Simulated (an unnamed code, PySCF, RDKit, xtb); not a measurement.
# C3H3LiMg: a search for the lowest isomer

Given the formula C3H3LiMg and nothing else, which arrangement of the atoms is the most stable in the gas at 298.15 K, and what are its properties?

Plan: many cheap relaxations first (GFN2-xTB), then density-functional screening, relaxation at B3LYP/6-31G*, vibrations and a final energy. The numbers are computed, not measured.

4 further runs of the same task are left out: 4 set aside as unsound or not needed.

**1. Drawing up candidates**

A program enumerates the bonding patterns with one Lewis structure each (two rings at most, one unusual centre or charged pair), with their diastereomers. O–O, O–halogen and N–halogen bonds and N–N–N chains are not drawn. That gives 29 candidates, of which 1 could not be built in three dimensions.

c054 [Li][C@]12C[C@@H]1[Mg]2; c060 [Li][CH2][Mg][C]#C; c082 [Li][C]#[C][Mg][CH3]; c147 [Li]/[CH]=[C]1\[CH2][Mg]1; c163 [Li][Mg][C]#CC; c173 [Li][CH]=C=[CH][MgH]; c188 [Li][C@@H]1[Mg][C]1=C; c264 [Li][Mg][CH]1C=C1; c401 [Li][C]1=C[CH2][Mg]1; c464 [Li][C]1([MgH])C=C1; c492 [Li][C]1=[C]([MgH])C1; c499 [Li][C]#C[CH2][MgH]; c501 [Li][Mg][CH2]C#C; c543 [Li][C@@]12C[C@@H]1[Mg]2; c575 [Li][C@H]([MgH])C#C; c595 [Li][Mg][C]1=CC1; c612 [Li][CH2][C]1=[CH][Mg]1; c617 [Li][C]1=[C](C)[Mg]1; c645 [Li][C]([MgH])=C=C; c664 [Li][C]1=C[C@@H]1[MgH]; c679 [Li][C@@H]1C=[CH][Mg]1; c694 [Li]/[CH]=[C]1/[CH2][Mg]1; c697 [Li][C@H]1[C@H]2[Mg][C@@H]12; c792 [Li][C]1=[CH][Mg][CH2]1; c799 [Li][Mg][CH]=C=C; c846 [Li][C@@H]1[C@H]2[Mg][C@@H]12; c847 [Li][CH2]C#[C][MgH]; c852 [Li][C@@H]1C=[C]1[MgH].

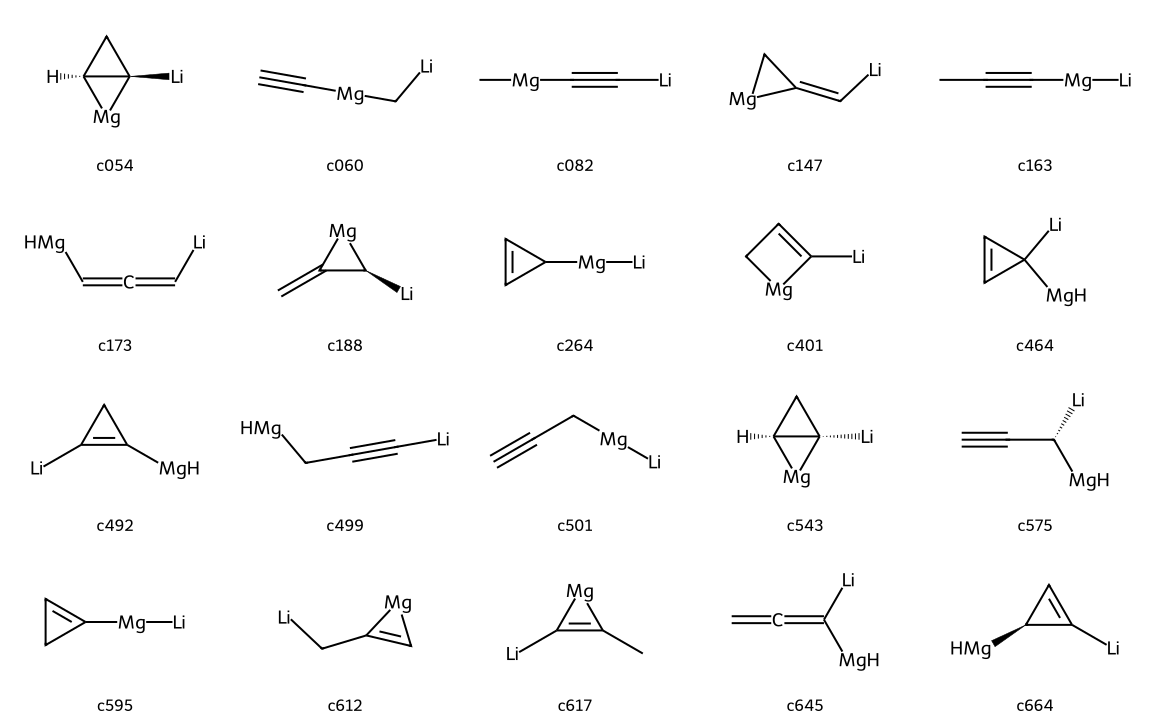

Structural formulas of the candidates (the first 20).

Candidates are built by distance geometry, with a force field where one applies, in up to four conformers (letters a to d). 16 starts with atoms placed at random are added, to find patterns that the rules miss.

**2. Cheap relaxation of all starts**

All 45 starts are relaxed the same way. One of them, c847a (enumerated, embedded by distance geometry and UFF), in full:

The input, start.xyz:

```xyz
8
c847a
C      1.272679    -0.835740     1.315277
C      0.574343     0.483921     1.479102
C     -0.018060     1.534025     1.590892
Li     2.104513    -1.334939     3.092246
Mg    -1.011636     3.352249     1.804089
H      0.591913    -1.587818     0.994644
H      2.055330    -0.688640     0.538568
H     -1.837197     4.915987     1.979628
```

On the command line:

```sh
$ xtb start.xyz --gfn 2 --opt
```

The program printed, shortened:

```text
* xtb version 6.7.1
[...]
          :  # basis functions                  29          :
[...]
          :  # electrons                        18          :
[...]
          :  Hamiltonian                  GFN2-xTB          :
[...]
          :  net charge                          0          :
          :  unpaired electrons                  0          :
[...]
   *** convergence criteria satisfied after 21 iterations ***
[...]
   *** GEOMETRY OPTIMIZATION CONVERGED AFTER 36 ITERATIONS ***
[...]
   *** convergence criteria satisfied after 3 iterations ***
[...]
         ::                     SUMMARY                     ::
         :::::::::::::::::::::::::::::::::::::::::::::::::::::
         :: total energy              -8.633147090399 Eh    ::
         :: gradient norm              0.000461593681 Eh/a0 ::
         :: HOMO-LUMO gap              2.028225804378 eV    ::
         ::.................................................::
         :: SCC energy                -8.792622256178 Eh    ::
         :: -> isotropic ES            0.068667865512 Eh    ::
         :: -> anisotropic ES          0.010184177101 Eh    ::
         :: -> anisotropic XC          0.002742713875 Eh    ::
         :: -> dispersion             -0.004258764969 Eh    ::
         :: repulsion energy           0.159475165779 Eh    ::
         :: add. restraining           0.000000000000 Eh    ::
         :: total charge              -0.000000000000 e     ::
         :::::::::::::::::::::::::::::::::::::::::::::::::::::
[...]
         9        2.0000           -0.2938376              -7.9957 (HOMO)
        10                         -0.2193017              -5.9675 (LUMO)
[...]
          | TOTAL ENERGY               -8.633147090399 Eh   |
          | GRADIENT NORM               0.000461593681 Eh/α |
          | HOMO-LUMO GAP               2.028225804378 eV   |
           -------------------------------------------------
[...]
```

**3. What the search left**

45 of the 45 relaxations converged; 11 ended on a minimum already found. 34 distinct structures remain, the lowest 22 here:

| label | start | SMILES after | spin | energy (kcal/mol) | note |
| --- | --- | --- | --- | --- | --- |
| c188a | drawn and random | [Li]1[CH][C][CH2][Mg]1 ‡ | singlet | 0.0 | bonds changed |
| c612b | drawn | [Li]1[CH2][C][CH][Mg]1 ‡ | singlet | 0.5 | bonds changed |
| c617a | drawn | [CH3][C][C][Li][Mg] ‡ | singlet | 2.2 | bonds changed |
| c163a | drawn | [Li][Mg][C]#CC | singlet | 6.5 |  |
| c028 | random | [CH]1[C]2[CH]3[Mg][LiH]123 ‡ | singlet | 10.9 |  |
| c173a | drawn | [CH]1[Mg][LiH]2[CH][C]12 ‡ | singlet | 11.0 | bonds changed |
| c574 | random | [H]1[Li][C][C]2[CH2][Mg]12 ‡ | singlet | 14.1 | H-bridged |
| c499a | drawn | [Li][C][C]1[CH2][MgH]1 ‡ | singlet | 14.7 | bonds changed |
| c792a | drawn | [Li]1[C]2[CH][Mg][CH2]12 ‡ | singlet | 16.2 | bonds changed |
| c847a | drawn | [CH2]1[Li]2[C]3[MgH][C]123 ‡ | singlet | 16.5 | bonds changed |
| c645a | drawn | [CH2][C]12[Li][C]1[MgH]2 ‡ | singlet | 17.3 | bonds changed |
| c171 | random and drawn | [Li]1[Mg][C]12[CH][CH2]2 ‡ | singlet | 19.0 |  |
| c651 | random | [H]1[Li][C]2[CH][C]2[MgH]1 ‡ | singlet | 21.9 |  |
| c543a | drawn | [Mg][Li][C]1[CH][CH2]1 ‡ | singlet | 22.3 | bonds changed |
| c071 | random | [H]1[Li][Mg][C]2[CH][CH]12 ‡ | singlet | 23.1 |  |
| c147a | drawn | [Mg][C]12[CH][Li]1[CH2]2 ‡ | singlet | 24.7 | bonds changed |
| c595a | drawn | [Li][Mg][C]1=CC1 | singlet | 25.8 |  |
| c575a | drawn | [CH][C]12[Li][CH]1[MgH]2 ‡ | singlet | 26.8 | bonds changed |
| c464a | drawn and random | [LiH]1[Mg][CH]2[CH][C]12 ‡ | singlet | 28.8 | bonds changed |
| c603 | random | [C]1[CH]2[LiH]3[CH]2[Mg]13 ‡ | singlet | 33.2 |  |
| c492a | drawn | [Li][C]1=[C]([MgH])C1 | singlet | 33.3 |  |
| c003 | random and drawn | [CH]1[CH]2[Li]3[CH]2[Mg]13 ‡ | singlet | 34.5 |  |

‡ marks the bonded skeleton alone, with all bonds drawn single: no Lewis structure was assigned that passes a check against the bond lengths.

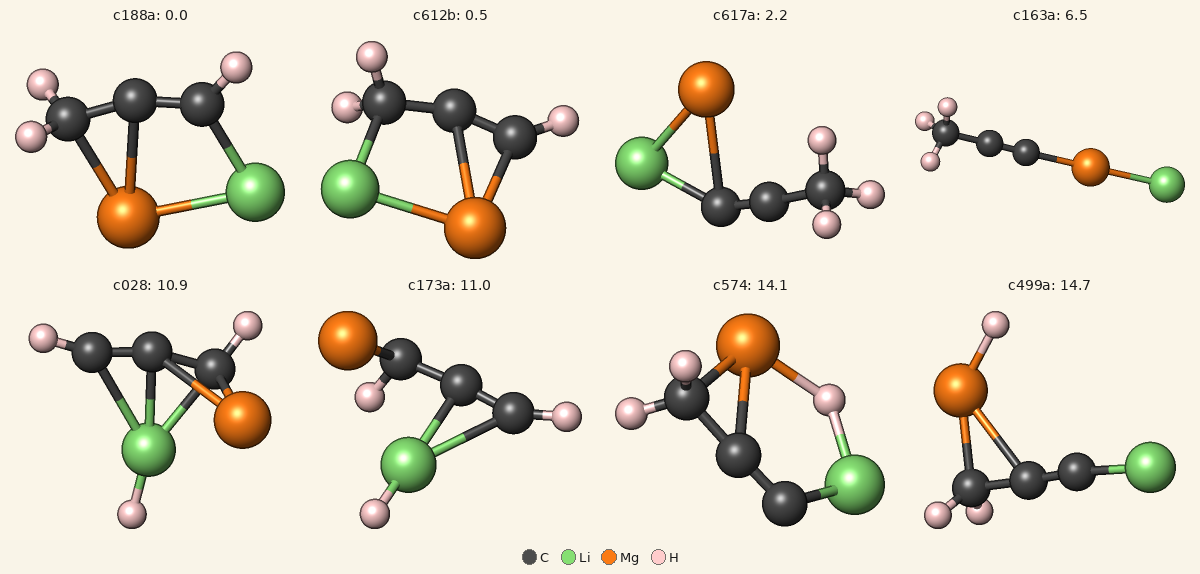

The 8 lowest minima that did not fall apart, with their GFN2-xTB energies in kcal/mol.

**4. Single points on the low minima**

A choice of the minima (the low ones first, few conformers of a pattern, up to a cap) and the lowest that fell apart get a single point at r2SCAN-D4/def2-SVP on the tight-binding geometry, and one at HF/STO-3G for comparison. The lowest singlets are also tried as triplets at the same geometry (label ending in t). The first, c188a:

The input, input.yaml:

```yaml
crystal:
  periodic: [false, false, false]
  atoms:
    - symbol: C
      position_ang: [1.554764, -0.071140, 1.689294]
    - symbol: C
      position_ang: [0.830453, 0.887603, 2.050956]
    - symbol: C
      position_ang: [-0.217642, 1.747126, 2.054539]
    - symbol: Li
      position_ang: [0.912736, -1.210467, 0.026342]
    - symbol: Mg
      position_ang: [-0.925423, 0.454132, 0.209442]
    - symbol: H
      position_ang: [2.484845, -0.386354, 2.133199]
    - symbol: H
      position_ang: [-0.912143, 1.663729, 2.891730]
    - symbol: H
      position_ang: [-0.003750, 2.778209, 1.770393]
basis:
  gaussian:
    orbitals: def2-SVP
scf:
  lower_state_search: "off"
hamiltonian:
  xc: {name: r2SCAN}
  dispersion: d4
```

On the command line:

```sh
$ dft run input.yaml --threads 2 --pin off --max-ram 4350MiB --events-out events.jsonl --progress --plain --runs-dir runs
```

The program printed, shortened:

```text
Warning: RAYON_NUM_THREADS=2 ignored (pool sized by the plan → 2); use --threads N
Functional definition: r2SCAN
  name "r2SCAN"
[...]
963 factors; their error is unknown
[...]
mean field -8799.50971845 eV, -323.3760176312 hartree, gradient 6.0e-6 eV, S^2 0.000000; 0 other end points of the search recorded, 0 dependent functions left out
reference -8799.50973990 eV, -323.3760184193 hartree; 18, 18 occupied and 66, 66 virtual orbitals, 963 factors
Total energy: -8799.54673291 eV, -323.3773778876 hartree
Checks for a lower state left out: stability, starts, cluster_reference, orbital_swaps, neighbouring_geometries, increment
```

Run time: 1.5 s. Hardware: 2 threads of Arm Neoverse V1, shared host.

Relative energies in kcal/mol, each column from its lowest structure that stays in one piece:

| label | SMILES | spin | GFN2-xTB | HF/STO-3G | r2SCAN-D4/def2-SVP |
| --- | --- | --- | --- | --- | --- |
| c617a | [CH3][C][C][Li][Mg] ‡ | singlet | 2.2 | 34.5 | 0.0 |
| c163a | [Li][Mg][C]#CC | singlet | 6.5 | 0.0 | 0.1 |
| c188a | [Li]1[CH][C][CH2][Mg]1 ‡ | singlet | 0.0 | 38.0 | 1.6 |
| c612b | [Li]1[CH2][C][CH][Mg]1 ‡ | singlet | 0.5 | 40.1 | 2.6 |
| c847a | [CH2]1[Li]2[C]3[MgH][C]123 ‡ | singlet | 16.5 | 58.7 | 3.1 |
| c645a | [CH2][C]12[Li][C]1[MgH]2 ‡ | singlet | 17.3 | 77.5 | 6.6 |
| c147a | [Mg][C]12[CH][Li]1[CH2]2 ‡ | singlet | 24.7 | 103.2 | 12.9 |
| c792a | [Li]1[C]2[CH][Mg][CH2]12 ‡ | singlet | 16.2 | 109.4 | 13.0 |
| c499a | [Li][C][C]1[CH2][MgH]1 ‡ | singlet | 14.7 | 67.5 | 13.6 |
| c574 | [H]1[Li][C][C]2[CH2][Mg]12 ‡ | singlet | 14.1 | 61.5 | 16.5 |
| c171 | [Li]1[Mg][C]12[CH][CH2]2 ‡ | singlet | 19.0 | 70.2 | 25.7 |
| c543a | [Mg][Li][C]1[CH][CH2]1 ‡ | singlet | 22.3 | 69.1 | 26.3 |
| c617at | [CH3][C][C][Li][Mg] ‡ | triplet | – | – | 28.9 |
| c071 | [H]1[Li][Mg][C]2[CH][CH]12 ‡ | singlet | 23.1 | 75.9 | 35.2 |
| c651 | [H]1[Li][C]2[CH][C]2[MgH]1 ‡ | singlet | 21.9 | 59.3 | 36.7 |
| c163at | [Li][Mg][C]#CC | triplet | – | – | 40.2 |
| c188at | [Li]1[CH][C][CH2][Mg]1 ‡ | triplet | – | – | 41.4 |
| c028 | [CH]1[C]2[CH]3[Mg][LiH]123 ‡ | singlet | 10.9 | 121.8 | 77.2 |
| c173a | [CH]1[Mg][LiH]2[CH][C]12 ‡ | singlet | 11.0 | 119.8 | 79.2 |

‡ marks the bonded skeleton alone, with all bonds drawn single: no Lewis structure was assigned that passes a check against the bond lengths.

**5. Third filter: density-functional geometries**

6 candidates are relaxed at B3LYP/6-31G* (chosen among the lowest in one piece). The first, c617a:

The input, input.yaml:

```yaml
crystal:
  periodic: [false, false, false]
  atoms:
    - symbol: C
      position_ang: [0.191207, 0.379923, 0.065351]
    - symbol: C
      position_ang: [0.789770, 0.693626, 1.078850]
    - symbol: C
      position_ang: [1.403752, 1.061641, 2.355066]
    - symbol: Li
      position_ang: [-1.564226, -0.115714, -0.714447]
    - symbol: Mg
      position_ang: [-1.760699, 0.336089, 1.785312]
    - symbol: H
      position_ang: [2.181303, 0.349867, 2.643123]
    - symbol: H
      position_ang: [1.849356, 2.058463, 2.310230]
    - symbol: H
      position_ang: [0.615286, 1.061929, 3.142650]
basis:
  gaussian: {orbitals: 6-31G_st_-spherical.json}
hamiltonian: {xc: {name: B3LYP}}
scf: {lower_state_search: "off"}
relax: {f_tol: 0.003}
```

The basis set 6-31G* is read from a file made from the Basis Set Exchange's data (not shown).

On the command line:

```sh
$ dft run input.yaml --threads 2 --pin off --max-ram 4350MiB --events-out events.jsonl --progress --plain --runs-dir runs
```

The program printed, shortened:

```text
Warning: RAYON_NUM_THREADS=2 ignored (pool sized by the plan → 2); use --threads N
[...]
Functional definition: B3LYP
  name "B3LYP"
[...]
907 factors; integrals over basis functions are off by at most 4.0e-4 eV
[...]
mean field -8807.38740362 eV, -323.6655172214 hartree, gradient 1.1e-6 eV, S^2 0.000000; 0 other end points of the search recorded, 0 dependent functions left out
[...]
Atom 4 at    -2.279335     0.186947     1.538201 Å, force     0.000059    -0.000072    -0.000411 eV/Å
Atom 5 at     2.331865     0.358250     2.533159 Å, force    -0.000320     0.000335    -0.000360 eV/Å
Atom 6 at     2.000142     2.065693     2.199630 Å, force    -0.000150    -0.000541    -0.000190 eV/Å
Atom 7 at     0.987439     1.174375     3.346114 Å, force    -0.000023     0.000040     0.000209 eV/Å
Dipole moment:     0.340470    -0.046253    -0.574871 e Å
Checks for a lower state left out: stability, starts, cluster_reference, orbital_swaps, neighbouring_geometries, increment
```

Wall time 14 s (2 threads of Arm Neoverse V1, shared host).

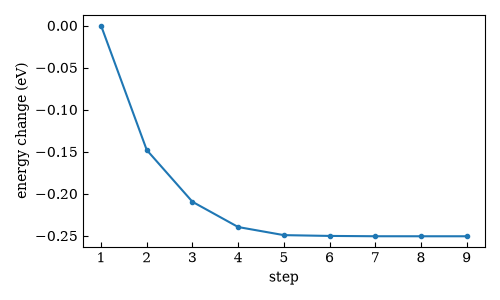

Energy along the run, all evaluated steps.

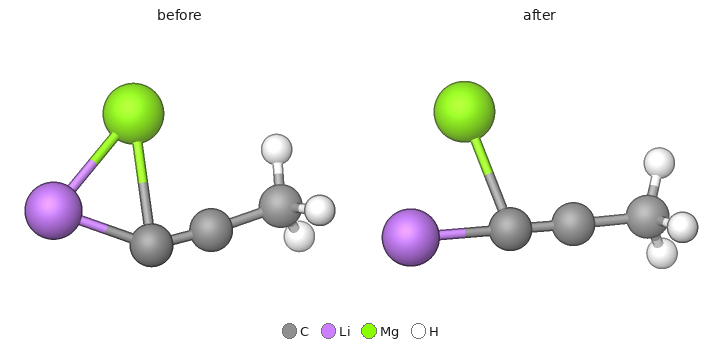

Before and after, at one scale.

After the run. Bond lengths: C1–C2 1.237 Å, C2–C3 1.462 Å, C1–Li4 1.955 Å, C1–Mg5 2.433 Å, C3–H6 1.097 Å, C3–H7 1.097 Å, C3–H8 1.100 Å. Angles: C1–C2–C3 178.9°, C2–C1–Li4 179.8°, C2–C1–Mg5 103.1°, Li4–C1–Mg5 77.1°, C2–C3–H6 111.4°, C2–C3–H7 111.4°, C2–C3–H8 111.4°, H6–C3–H7 107.6°, H6–C3–H8 107.4°, H7–C3–H8 107.4°.

**6. After refinement**

| label | spin | r2SCAN-D4/def2-SVP (kcal/mol) | B3LYP/6-31G*, relaxed (kcal/mol) | time | note |
| --- | --- | --- | --- | --- | --- |
| c617a | singlet | 0.0 | 0.0 | 14 s | rearranged to [CH3][C][C]1[Li][Mg]1 ‡ |
| c163a | singlet | 0.1 | 3.9 | 12 s |  |
| c645a | singlet | 6.6 | 5.6 | 29 s | same minimum as c847a |
| c847a | singlet | 3.1 | 5.6 | 25 s | rearranged to [MgH][C]1[Li]2[CH2][C]21 ‡ |
| c188a | singlet | 1.6 | 6.2 | 22 s |  |
| c612b | singlet | 2.6 | 6.8 | 23 s |  |

‡ marks the bonded skeleton alone, with all bonds drawn single: no Lewis structure was assigned that passes a check against the bond lengths.

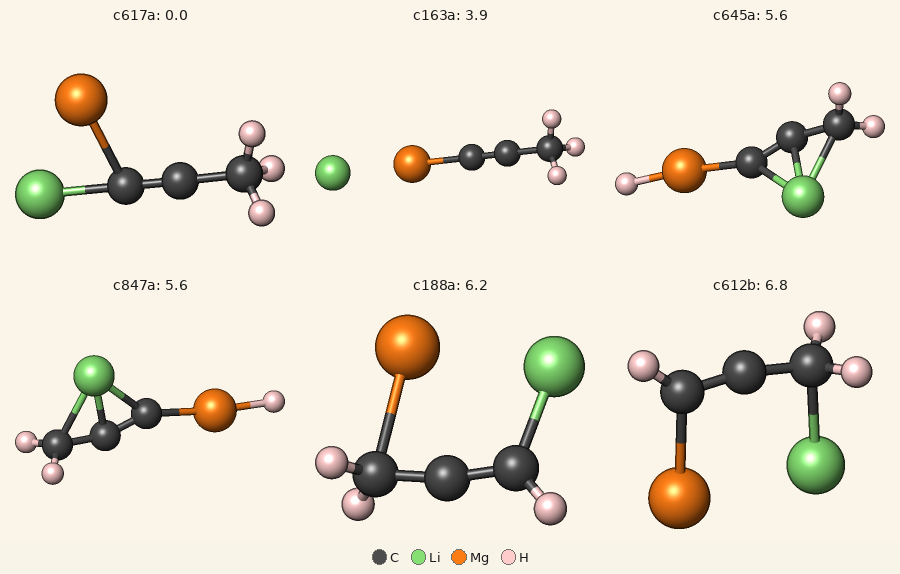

The relaxed structures, with energies at B3LYP/6-31G* in kcal/mol.

**7. Vibrations and thermal terms**

The lowest few in one piece go on as finalists (c612b drops out). Harmonic vibrations at B3LYP/6-31G* test each finalist and give the zero-point energy and the thermal terms. The first, c617a:

The input, input.yaml:

```yaml
crystal:
  periodic: [false, false, false]
  atoms:
    - {symbol: C, position_ang: [-0.139734, 0.379103, 0.395907]}
    - {symbol: C, position_ang: [0.634861, 0.706712, 1.302661]}
    - {symbol: C, position_ang: [1.529506, 1.093488, 2.392892]}
    - {symbol: Li, position_ang: [-1.358995, -0.138743, -1.042429]}
    - {symbol: Mg, position_ang: [-2.279335, 0.186947, 1.538201]}
    - {symbol: H, position_ang: [2.331865, 0.358250, 2.533159]}
    - {symbol: H, position_ang: [2.000142, 2.065693, 2.199630]}
    - {symbol: H, position_ang: [0.987439, 1.174375, 3.346114]}
basis:
  gaussian:
    orbitals: 6-31G_st_-spherical.json
hamiltonian:
  xc: {name: B3LYP}
scf:
  lower_state_search: off
phonons: {}
```

The basis set 6-31G* is read from a file made from the Basis Set Exchange's data (not shown).

On the command line:

```sh
$ dft run input.yaml --threads 2 --pin off --max-ram 4350MiB --events-out events.jsonl --progress --plain --runs-dir runs
```

The program printed, shortened:

```text
Warning: RAYON_NUM_THREADS=2 ignored (pool sized by the plan → 2); use --threads N
[... 2 set-up lines as earlier in the session ...]
[...]
909 factors; integrals over basis functions are off by at most 3.9e-4 eV
[...]
mean field -8807.63808061 eV, -323.6747294310 hartree, gradient 6.6e-6 eV, S^2 0.000000; 0 other end points of the search recorded, 0 dependent functions left out
[...]
Atom 6 at     2.000142     2.065693     2.199630 Å, force    -0.000135    -0.000535    -0.000177 eV/Å
Atom 7 at     0.987439     1.174375     3.346114 Å, force    -0.000018     0.000043     0.000227 eV/Å
Dipole moment:     0.340471    -0.046251    -0.574864 e Å
Vibrations: 63.22 69.94 117.08 207.34 254.43 384.85 394.04 554.96 983.67 1066.73 1068.60 1440.22 1502.09 1506.98 2148.10 3021.17 3077.04 3094.49 cm⁻¹, zero-point energy 1.299041 eV
Checks for a lower state left out: stability, starts, cluster_reference, orbital_swaps, neighbouring_geometries, increment
```

Run time: 66 s. Hardware: 2 threads of Arm Neoverse V1, shared host.

**8. Thermal terms of the finalists**

At 298.15 K and 1 atm, ideal gas, rigid rotor and harmonic oscillator:

| label | SMILES | spin | point group | lowest mode (cm⁻¹) | zero-point (kcal/mol) | G − E (kcal/mol) |
| --- | --- | --- | --- | --- | --- | --- |
| c617a | [CH3][C][C]1[Li][Mg]1 ‡ | singlet | Cs | 63 | 30.0 | 10.2 |
| c163a | [Li][Mg][C]#CC | singlet | – | 52 | 29.8 | 9.8 |
| c847a | [MgH][C]1[Li]2[CH2][C]21 ‡ | singlet | Cs | 89 | 25.9 | 7.3 |
| c188a | [Li]1[CH][C][CH2][Mg]1 ‡ | singlet | Cs | 99 | 28.8 | 9.9 |

Chiral structures get −RT ln 2 for their mirror image.

‡ marks the bonded skeleton alone, with all bonds drawn single: no Lewis structure was assigned that passes a check against the bond lengths.

**9. The final energy**

Single points at CCSD(T)/def2-TZVP on the refined geometries decide the order.

c617a, CCSD(T)/def2-TZVP:

input.yaml, as its differences from that of step 7:

```diff
@@ -1 +1,3 @@
+basis:
+  gaussian: {orbitals: def2-TZVP}
 crystal:
@@ -11,9 +13,3 @@
     - {symbol: H, position_ang: [0.987439, 1.174375, 3.346114]}
-basis:
-  gaussian:
-    orbitals: 6-31G_st_-spherical.json
-hamiltonian:
-  xc: {name: B3LYP}
-scf:
-  lower_state_search: off
-phonons: {}
+total_charge: 0
+correlation: {method: ccsd_t, frozen_orbitals: {C: 1, Mg: 1, H: 0, Li: 0}}
```

On the command line:

```sh
$ dft run input.yaml --threads 2 --pin off --max-ram 4350MiB --events-out events.jsonl --progress --plain --runs-dir runs
```

The program printed, shortened:

```text
Warning: RAYON_NUM_THREADS=2 ignored (pool sized by the plan → 2); use --threads N
Functional definition: HF
  name "HF"
[...]
1166 factors; integrals over basis functions are off by at most 1.2e-3 eV
[...]
mean field -8772.81441163 eV, -322.3949832003 hartree, gradient 2.7e-6 eV, S^2 0.000000; 1 other end points of the search recorded, 0 dependent functions left out; unrestricted orbitals would lower it
[...]
4 core orbitals not correlated: weight in the atoms' cores, before any rotation towards them, 1.000 or more for the frozen orbitals, at most 0.000 for the correlated occupied ones
reference -8772.81441163 eV, -322.3949832003 hartree; 14, 14 occupied and 139, 139 virtual orbitals, 1166 factors
second order -19.16461105 eV of doubles, -0.00000000 eV of singles
cycle   1  -19.48896840 eV  change   -3.2e-1 eV  update   1.1e-1
[...]
cycle  10  -20.12193425 eV  change    3.2e-5 eV  update   2.4e-5
perturbative correction -0.80400765 eV, -0.0295467362 hartree
Total energy: -8793.74035353 eV, -323.1639973811 hartree
```

It took 42 s on 2 threads of Arm Neoverse V1, shared host; peak memory 1.4 GiB.

(Continued in part 2 of 2.)
